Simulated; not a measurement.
# Ga: further runs on a relaxed guess

The task, for Ga: see whether it has a gap, which orbitals make up the states near it and how charge is shared and repeat the electronic structure at other levels of theory.

Computed with an electronic-structure code (DFT PBE, scalar-relativistic, plane waves, PAW, unless a step names another level, unless a step's input says otherwise).

3 further runs of the same task are left out: 1 that didn't finish, 2 set aside as unsound or not needed.

### 1 The system as given

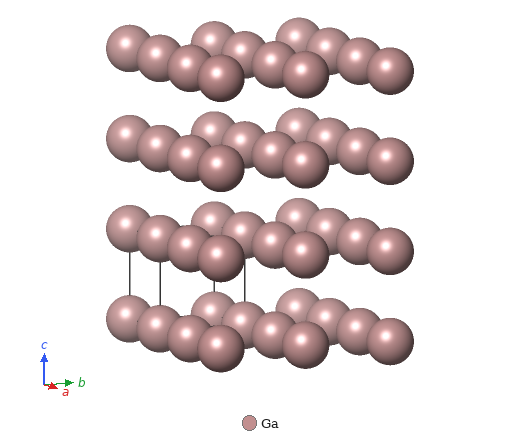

Start, viewed slightly off an axis; gallium pink. 3×2×3 cells are drawn. Atoms on the faces are drawn again on the opposite ones.

Coordinates:

```
CELL_PARAMETERS angstrom
2.71002 0.00000 0.00000
0.00000 2.71002 0.00000
0.00000 0.00000 2.73488
ATOMIC_POSITIONS crystal
Ga 0.00000 0.00000 0.00000
```

The cell was relaxed beforehand at this level, from a database cell with other species swapped in; it needn't be the stable form of this composition. At a tolerance of 0.05 Å it has space group Pm-3m (No. 221); it has 20.09 Å³/atom, an uncorrected energy of +0.08 eV/atom over the standard state.

### 2 Static run: bands, density of states and charges

File input.yaml:

```yaml
crystal:
  lattice:
    - [2.7100163839, 0.0, 0.0]
    - [0.0, 2.7100163839, 0.0]
    - [0.0, 0.0, 2.73487936]
  atoms:
    - { symbol: Ga, position: [0.0, 0.0, 0.0] }
basis:
  ecutwfc: 420
kpoints:
  mp_grid: { grid: [20, 20, 18] }
  band_path:
    path:
      - [[0.0, 0.0, 0.0], [0.0, 0.5, 0.0], [0.5, 0.5, 0.0], [0.0, 0.0, 0.0], [0.0, 0.0, 0.5], [0.0, 0.5, 0.5], [0.5, 0.5, 0.5], [0.0, 0.0, 0.5]]
      - [[0.0, 0.5, 0.0], [0.0, 0.5, 0.5]]
      - [[0.5, 0.5, 0.0], [0.5, 0.5, 0.5]]
    npoints: 14
hamiltonian:
  xc: pbe
scf:
  occupations: { method: gaussian, width: 0.1 }
  n_extra_bands: 6
output:
  forces: true
  stress: true
  eigenvalues: true
  populations: true
  dos: { projected: true, de: 0.02, nscf_kmesh: { grid: [24, 24, 22] } }
  bader: true
  write_density: true
  write_potential: true
  elf: true
  volumetric_format: npy
```

Run with:

```
$ dft run input.yaml --threads 1 --pin off --max-ram 2560MiB --backend cpu --events-out ev --progress --plain --runs-dir out
```

Output:

```text
Warning: RAYON_NUM_THREADS=1 ignored (pool sized by the plan → 1); use --threads N
scf.n_extra_bands = 6 over 7 filled bands (N_el = 13.0): the run solves 13 bands
Engine: dft, aarch64-unknown-linux-gnu
Pseudopotentials: kind: paw
Pseudopotential: Ga, paw, valence charge 13, recommended cutoff 420 eV (normal), Ga.paw
Functional definition: PBE
  parameter kappa = 0.804
  parameter beta = 0.06672455060314922
  exchange = pbe_x(kappa = kappa, mu = beta*pi^2/3)
  correlation = pbe_c(beta = beta)
Crystal: 1 atoms, lattice volume = 20.085 Å³
Basis set: ecut = 420 eV, 389 PW (Γ), exchange–correlation on 40×40×40 points (8 copies of the dense FFT grid, shifted against one another)
Bands: 13, of which v1, the nominal top of the filled ones, is band 7 counted from 1 (6 counted from 0)
Symmetry: 16 space group operations
Space group: P4/mmm (ITA 123), of the structure as read, at distance tolerance 2.7e-5 Å
k-points: 660 of 7200
Non-local potential: Ga, projectors of the file, l = 0: 2, l = 1: 2, l = 2: 3, l = 3: 1
PAW form: soft (Blöchl's): semilocal exchange-correlation on the pseudo side does not see the compensation charge
PAW one-centre angular grid: Ga, 590 points (default); XC on 64 Gauss nodes
Initial density: superposition of atomic densities (neutral atoms: chi_scale 0, normalization atom), corrected by the library's trained network
Initial wavefunctions: pseudopotential atomic-orbital guess
Functional: x = pbe(κ = 0.804, μ = 0.2195149727645171), c = pbe(β = 0.06672455060314922)
SCF iter   1: F=—  HF=-3782.939975 eV  |F-HF|=—  |Δ(HF+E_count)|=         —  Δρ=8.44e-4  dr2=1.07e-4  ethr=1.77e-3  ⟨swp⟩=5.1  Hψ=49037  notcnv=0  defer=68
preconditioner: auto → none  [metal: Δε(μ)=0.009 eV  Ē_g=24.549 eV  σ=0.100 eV  W_gap=0.05  n_scr=6 (ndim 8)  ℏωp=29.9 eV  f_vac=0.000  D(μ)=0.40/eV (n_scr^D=0)  sad-step TF]
SCF iter   2: F=—  HF=-3782.939824 eV  |F-HF|=—  |Δ(HF+E_count)|=   1.51e-4  Δρ=4.37e-4  dr2=1.18e-5  ethr=8.22e-7  ⟨swp⟩=2.2  Hψ=17398  notcnv=0  defer=86
SCF iter   3: F=—  HF=-3782.939823 eV  |F-HF|=—  |Δ(HF+E_count)|=   1.64e-6  Δρ=2.34e-4  dr2=3.77e-6  ethr=9.07e-8  ⟨swp⟩=2.0  Hψ=10964  notcnv=0  defer=86
SCF iter   4: F=—  HF=-3782.939832 eV  |F-HF|=—  |Δ(HF+E_count)|=   9.62e-6  Δρ=3.96e-5  dr2=1.51e-7  ethr=2.90e-8  ⟨swp⟩=2.0  Hψ=11787  notcnv=0  defer=86
iter 5 did not close the SCF: its close was put off for the readings that it lacked (scf_convergence_deferred on its scf_iter line)
SCF iter   5: F=-3782.939832 eV  HF=-3782.939832 eV  |F-HF|=2.75e-9  |Δ(HF+E_count)|=   2.67e-7  Δρ=7.61e-6  dr2=4.45e-9  ethr=1.16e-9  ⟨swp⟩=2.0  Hψ=11788  notcnv=0  defer=86
SCF iter   6: F=-3782.939832 eV  HF=-3782.939832 eV  |F-HF|=1.21e-9  |Δ(HF+E_count)|=  2.32e-10  Δρ=2.79e-6  dr2=7.71e-10  ethr=3.42e-11  ⟨swp⟩=6.5  Hψ=43427  notcnv=0
SCF 1 converged in 6 iterations: F = -3782.939832 eV  dr2 = 7.71e-10
NSCF: frozen V_eff on 129 k-points
NSCF: frozen V_eff on 1092 k-points
SCF converged after 6 iterations
Free energy (F): -3782.939832 eV
Harris-Foulkes:  -3782.939832 eV  (|F-HF|=1.21e-9)
Internal energy: -3782.937832 eV  (E = F + TS)
E sigma→0 (E₀):  -3782.938832 eV
Entropy (-TS):   -0.002001 eV (-2.001 meV/atom)
Fermi energy:    8.674001 eV
--- Per-component energies (eV) ---
  E_band       = -47.720197
  E_kinetic    = 114.616405
  E_local      = -1868.794341  (includes V_loc(G=0)·N_el)
  E_nonlocal   = 421.959617
  E_hartree    = 873.943693
  E_xc         = -69.270594
  E_vxc        = -58.010464  (∫ρ·V_xc dr)
  E_paw        = -1985.382583  (= ΣΔE_a)
  E_vpaw       = -405.380316  (= ΣTr[D̂ρ^β])
  E_aug_tail   = -0.000111  (compensation charges beyond the density's cutoff)
  E_ewald      = -1270.009917
  E_smearing   = -0.002001  (= −TS)
  E_closure    = 0.000000  (closes the sum)
  Σ components = -3782.939832   (vs F -3782.939832, Δ=0.00e0)
--- Forces (eV/Å), atoms counted from 1 ---
  atom   1  Ga     0.00000000    -0.00000000     0.00000000
  max |Σ_I F_I| component: 6.16e-32 eV/Å
--- Stress (GPa, compression-positive) ---
        0.009437      -0.000000      -0.000000
       -0.000000       0.009437      -0.000000
       -0.000000      -0.000000       0.007407
  P = ⅓ Tr σ = 0.0088 GPa (0.088 kbar)
--- Band table (eV; the first three rows and the last of 660) ---
  k-point 0: bands = ["-6.4297", "-6.4170", "-5.9123", "-5.9123", "-5.9067", "-1.8872", "17.3594", "17.7193", "17.7193", "20.3355", "20.5493", "22.9983", "38.0504"]
  k-point 1: bands = ["-6.4286", "-6.4070", "-5.9163", "-5.9163", "-5.9064", "-1.8256", "16.3199", "17.7831", "17.7831", "20.6010", "21.2037", "23.3156", "36.8276"]
  k-point 2: bands = ["-6.4253", "-6.3785", "-5.9280", "-5.9280", "-5.9054", "-1.6402", "14.5393", "17.9728", "17.9728", "20.7559", "22.1118", "24.6235", "35.0286"]
  k-point 659: bands = ["-6.2536", "-6.2442", "-6.2442", "-5.7716", "-5.7606", "11.2388", "11.2388", "11.3635", "12.4046", "16.7864", "16.8487", "16.8487", "18.4900"]
--- Löwdin populations: 1 site ---
  site symbol       q [e]
     0     Ga     12.9849
  spilling = 0.001162 (of n_electrons = 13.000000)
--- Bader charges: 1 site ---
  site symbol  charge [e]  shift [e]
     0     Ga      0.0000     0.0000
  estimated error of the sums over rays = 3.9e-7 e
```

It took 19 s on 1 thread of Arm Neoverse V2, shared host; peak memory 0.45 GiB.

Per atom:

```csv
atom,Löwdin electrons,Bader charge (e),Bader volume (Å³)
Ga1,12.98,+0.00,20.1
```

From bands.tsv, the levels nearest the Fermi level at the path's corners, in eV from the Fermi level:

```
point  band 6  band 7  band 8  band 9  band 10
    Γ  -10.56    8.69    9.04    9.04    11.66
    X   -6.16   -4.09   12.14   12.51    15.34
    M   -1.57   -0.63   -0.63    4.24    15.67
    Γ  -10.56    8.69    9.04    9.04    11.66
    Z   -6.31   -4.11   12.38   12.38    15.38
    R   -1.73   -0.75   -0.64    4.19    15.92
    A    2.56    2.56    2.69    3.73     8.11
    Z   -6.31   -4.11   12.38   12.38    15.38
    X   -6.16   -4.09   12.14   12.51    15.34
    R   -1.73   -0.75   -0.64    4.19    15.92
    M   -1.57   -0.63   -0.63    4.24    15.67
    A    2.56    2.56    2.69    3.73     8.11
```

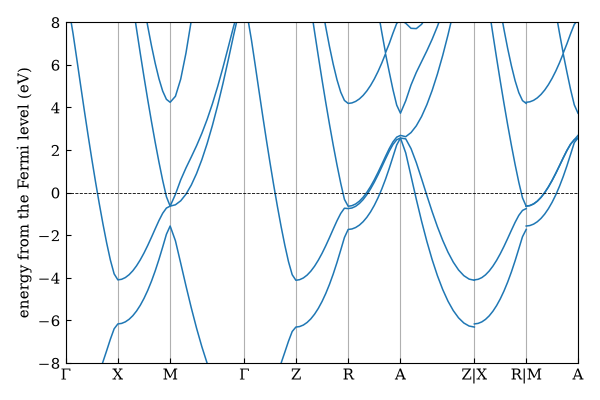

Bands along the path. Deeper bands lie below the window drawn.

States per cell in windows of 1 eV, from dos.tsv and pdos.tsv (zero at the Fermi level):

```csv
from,to,total,Ga 4s,Ga 4p
-8,-7,0.24,0.13,0.11
-7,-6,0.32,0.18,0.13
-6,-5,0.32,0.19,0.13
-5,-4,0.26,0.15,0.11
-4,-3,0.29,0.12,0.17
-3,-2,0.34,0.10,0.23
-2,-1,0.38,0.08,0.29
-1,0,0.48,0.07,0.40
0,1,0.46,0.06,0.38
1,2,0.44,0.07,0.35
2,3,0.45,0.08,0.35
3,4,0.41,0.07,0.32
4,5,0.37,0.06,0.26
5,6,0.47,0.08,0.26
```

A further 10 or so states lie below the table's range.

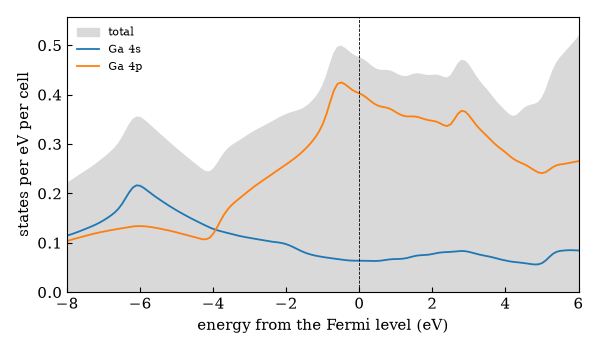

Total and projected density of states, smoothed over about 0.40 eV.

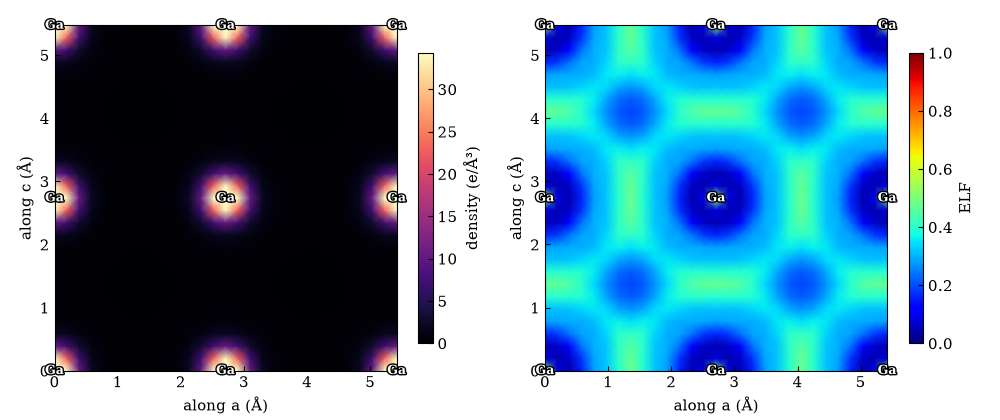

Density (left) and ELF (right) in a lattice plane of the grid's cell (edges 2.71 and 2.73 Å, at 0.000 of the third edge), which holds Ga. Only atoms in the plane are labelled; the density scale stops at 34.31 e/Å³. Both are smooth fields of the valence electrons: close to the nuclei they are not physical.

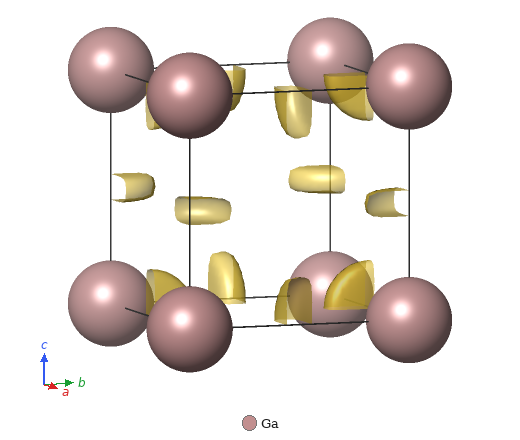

Surface of ELF = 0.42, drawn in one cell.

The highest ELF values outside the cores: 0.48 on the Ga–Ga line, 1.4 Å from Ga.

### 3 A further run, with the input changed

File input.yaml:

```yaml
crystal:
  lattice:
    - [2.7100163839, 0.0, 0.0]
    - [0.0, 2.7100163839, 0.0]
    - [0.0, 0.0, 2.73487936]
  atoms:
    - { symbol: Ga, position: [0.0, 0.0, 0.0] }
basis:
  ecutwfc: 420
kpoints:
  mp_grid: { grid: [20, 20, 18] }
hamiltonian:
  xc: pbe
scf:
  occupations: { method: gaussian, width: 0.1 }
  max_iter: 60
output:
  forces: true
  eigenvalues: true
  stress: true
accuracy: many
```

Run with:

```
$ dft run input.yaml --threads 1 --pin off --max-ram 2560MiB --backend cpu --events-out ev --progress --plain --runs-dir out
```

Output:

```text
Error: YAML parse error: error: line 21 column 1: unknown variant `many`, expected one of low, medium, high
  --> <input>:21:1
   |
19 |   eigenvalues: true
20 |   stress: true
21 | accuracy: many
   | ^ unknown variant `many`, expected one of low, medium, high
```

Wall time 0.02 s (1 thread of Arm Neoverse V2, shared host); peak memory 0.022 GiB.

### 4 Diagnosis

Nothing was computed: the input was turned down at the start. It says: «line 21 column 1: unknown variant `many`, expected one of low, medium, high»

The suspect setting: accuracy is many. The parser can't turn the typed value into what the key holds.

Remedy: delete accuracy (the default then holds).

### 5 Level of theory: r2SCAN

Edit input.yaml of step 2 so:

```diff
@@ -8,3 +8,3 @@
 basis:
-  ecutwfc: 420
+  ecutwfc: 500
 kpoints:
@@ -18,3 +18,3 @@
 hamiltonian:
-  xc: pbe
+  xc: r2scan
 scf:
```

Run with:

```
$ dft run input.yaml --threads 1 --pin off --max-ram 2560MiB --backend cpu --events-out ev --progress --plain --runs-dir out
```

Output, shortened:

```text
Warning: RAYON_NUM_THREADS=1 ignored (pool sized by the plan → 1); use --threads N
scf.n_extra_bands = 6 over 7 filled bands (N_el = 13.0): the run solves 13 bands
[...]
[... 1 set-up line as earlier in the session ...]
Pseudopotential: Ga, paw, valence charge 13, recommended cutoff 500 eV (meta_gga), Ga.paw
Functional definition: r2SCAN
[...]
Crystal: 1 atoms, lattice volume = 20.085 Å³
Basis set: ecut = 500 eV, 485 PW (Γ), exchange–correlation on 80×80×80 points (64 copies of the dense FFT grid, shifted against one another)
Bands: 13, of which v1, the nominal top of the filled ones, is band 7 counted from 1 (6 counted from 0)
[... 2 set-up lines as earlier in the session ...]
k-points: 660 of 7200
[...]
NSCF: frozen V_eff on 129 k-points
NSCF: frozen V_eff on 1092 k-points
SCF converged after 6 iterations
Free energy (F): -3790.118573 eV
[...]
E sigma→0 (E₀):  -3790.117625 eV
Entropy (-TS):   -0.001895 eV (-1.895 meV/atom)
Fermi energy:    8.532073 eV
[...]
--- Forces (eV/Å), atoms counted from 1 ---
  atom   1  Ga     0.00000000    -0.00000000     0.00000000
[...]
--- Stress (GPa, compression-positive) ---
       -2.630548      -0.000000      -0.000000
       -0.000000      -2.630548      -0.000000
       -0.000000      -0.000000      -2.671482
  P = ⅓ Tr σ = -2.6442 GPa (-26.442 kbar)
--- Band table (eV; the first three rows and the last of 660) ---
  k-point 0: bands = ["-7.0937", "-7.0800", "-6.5504", "-6.5504", "-6.5451", "-2.5300", "17.7448", "18.1272", "18.1272", "20.6909", "20.9111", "24.2325", "39.5020"]
[...]
--- Löwdin populations: 1 site ---
  site symbol       q [e]
     0     Ga     12.9843
  spilling = 0.001209 (of n_electrons = 13.000000)
--- Bader charges: 1 site ---
  site symbol  charge [e]  shift [e]
     0     Ga      0.0000     0.0000
  estimated error of the sums over rays = 5.4e-7 e
```

It took 32 s on 1 thread of Arm Neoverse V2, shared host; peak memory 0.52 GiB.

By site:

```csv
atom,Löwdin electrons,Bader charge (e),Bader volume (Å³)
Ga1,12.98,+0.00,20.1
```

bands.tsv at the labelled points (eV, zero at the Fermi level; the bands nearest the Fermi level):

```
point  band 6  band 7  band 8  band 9
    Γ  -11.06    9.21    9.60    9.60
    X   -6.41   -4.28   12.87   13.26
    M   -1.49   -0.72   -0.72    4.69
    Γ  -11.06    9.21    9.60    9.60
    Z   -6.57   -4.30   13.13   13.13
    R   -1.66   -0.85   -0.73    4.64
    A    2.63    2.63    2.77    4.30
    Z   -6.57   -4.30   13.13   13.13
    X   -6.41   -4.28   12.87   13.26
    R   -1.66   -0.85   -0.73    4.64
    M   -1.49   -0.72   -0.72    4.69
    A    2.63    2.63    2.77    4.30
```

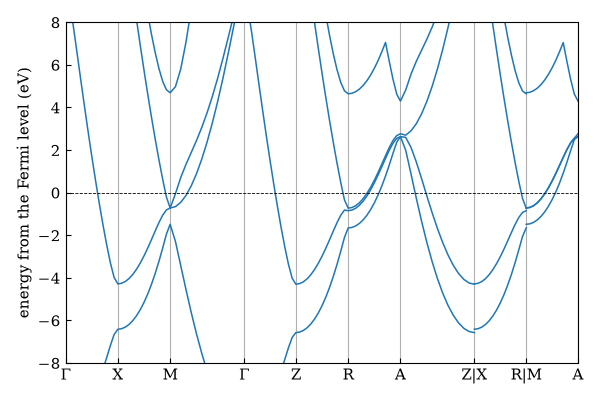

Bands along the path. Deeper bands lie below the window drawn.

States per cell in windows of 1 eV, from dos.tsv and pdos.tsv (zero at the Fermi level):

```
from  to  total  Ga 4s  Ga 4p
  -8  -7   0.25   0.13   0.11
  -7  -6   0.32   0.19   0.13
  -6  -5   0.29   0.17   0.12
  -5  -4   0.24   0.13   0.11
  -4  -3   0.29   0.11   0.18
  -3  -2   0.33   0.09   0.23
  -2  -1   0.37   0.08   0.29
  -1   0   0.46   0.06   0.39
   0   1   0.43   0.06   0.36
   1   2   0.41   0.07   0.34
   2   3   0.42   0.08   0.33
   3   4   0.40   0.07   0.31
   4   5   0.34   0.06   0.26
   5   6   0.38   0.06   0.23
```

Below -8 eV lie 10 or so more states.

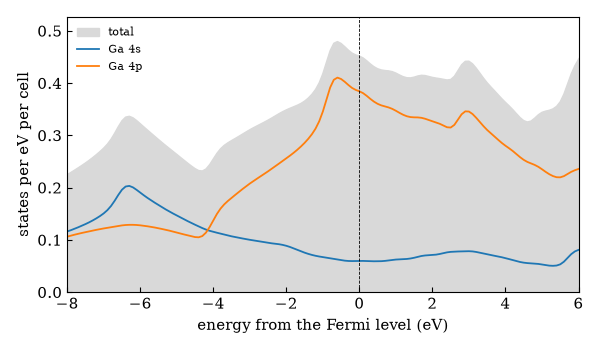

Total and projected density of states, smoothed over about 0.40 eV.

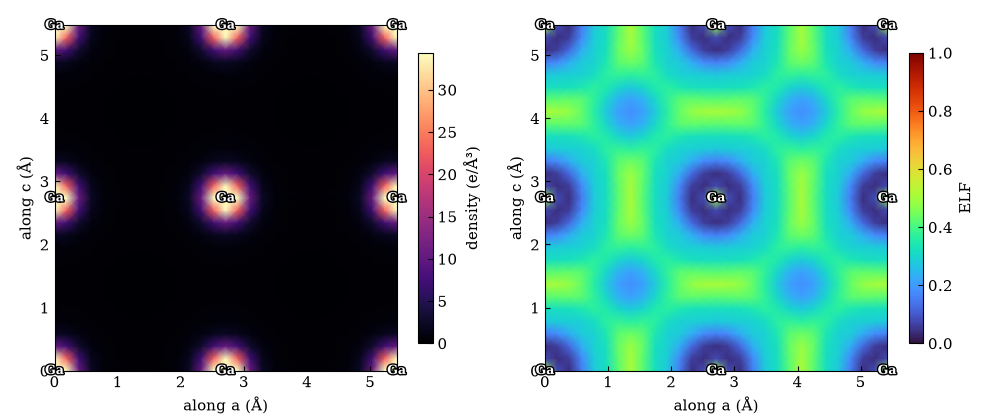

Density (left) and ELF (right) in a lattice plane of the grid's cell (edges 2.71 and 2.73 Å, at 0.000 of the third edge), which holds Ga. Only atoms in the plane are labelled; the density scale stops at 34.38 e/Å³. Both are smooth fields of the valence electrons: close to the nuclei they are not physical.

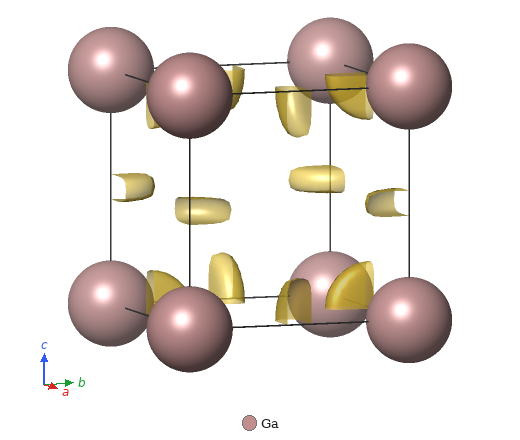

Surface of ELF = 0.45, drawn in one cell.

The highest ELF values outside the cores: 0.51 on the Ga–Ga line, 1.4 Å from Ga.

### 6 A further run, with the input changed

File input.yaml:

```yaml
crystal:
  lattice:
    - [2.7100163839, 0.0, 0.0]
    - [0.0, 2.7100163839, 0.0]
    - [0.0, 0.0, 2.73487936]
  atoms:
    - { symbol: Ga, position: [0.0, 0.0, 0.0] }
basis:
  ecutwfc: 500
kpoints:
  mp_grid: { grid: [20, 20, 18] }
hamiltonian:
  xc: r2scan
scf:
  max_iter: 75
output:
  forces: true
  eigenvalues: true
  stress: true
```

Run with:

```
$ dft run input.yaml --threads 1 --pin off --max-ram 2560MiB --backend cpu --events-out ev --progress --plain --runs-dir out
```

Output:

```text
Error: YAML parse error: `scf.occupations.method` is required: fixed only where the cell keeps a band gap throughout the run, explicit beside scf.occupations.values (under evaluate: without them), else a smearing such as fermi_dirac (scf.occupations.width is optional; its entry in the input reference gives the default)
```

Wall time 0.02 s (1 thread of Arm Neoverse V2, shared host); peak memory 0.022 GiB.

### 7 Reading the log

The program refused the input before any cycle. It says: «`scf.occupations.method` is required: fixed only where the cell keeps a band gap throughout the run, explicit beside scf.occupations.values (under evaluate: without them) ...»

In the input, scf.occupations.method is missing; scf.occupations.width is missing. A block that this kind of run needs isn't there.

What to do: set scf.occupations.method to gaussian and scf.occupations.width to 0.1.

### 8 Comparison of the levels of theory

```csv
level,gap (eV),pressure (GPa),CPU time,against the first
PBE,0.00,0.0,19 s,× 1
r2SCAN,0.00,-2.6,32 s,× 1.7
```

All at the geometry relaxed with the first.

### 9 Outcome

| quantity | value |
| --- | --- |
| gap | none (metal) |
| states at the Fermi level | 0.48 per eV per cell |
| Bader charges | Ga +0.00 e |
| gap (r2SCAN) | none (metal) |
| states at the Fermi level (r2SCAN) | 0.45 per eV per cell |
| Bader charges (r2SCAN) | Ga +0.00 e |

What this shows: It comes out metallic. Of the projected weight within 0.25 eV of the Fermi level, the largest part is Ga 4p (86 %). All levels find a metal. At this fixed cell r2SCAN gives -2.6 GPa, so it would relax to a smaller volume.
